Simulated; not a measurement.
# Sb on the N site in BN: how the atoms around it move

Sb on the N site in BN, a crystal with space group P6₃mc: charge state −1, in a supercell of 128 atoms whose total spin moment was set to 1 μB. The atoms were relaxed with r²SCAN.

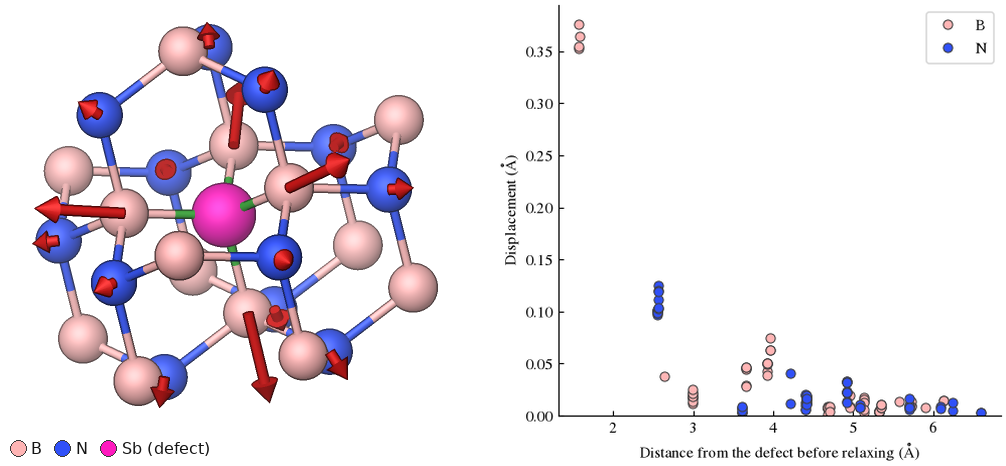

Left: the surroundings of the defect before relaxing, with arrows 4 times as long as the displacements. Right: how far each other atom moves.

The nearest neighbours of the Sb atom are four B. Their distance from it grows from 1.56 to 1.93 Å on average. The largest displacement of another atom is 0.38 Å; beyond 4.9 Å, half the shortest distance between a defect and its periodic image, no atom moves by more than 0.02 Å.

Run time: 8.5 min on 4 threads of Arm Neoverse V1, shared host (relaxation of atoms, r2SCAN, spin-polarised, B64SbN63, 128 atoms, charge -1, k-mesh 1×1×1, cutoff 500 eV).
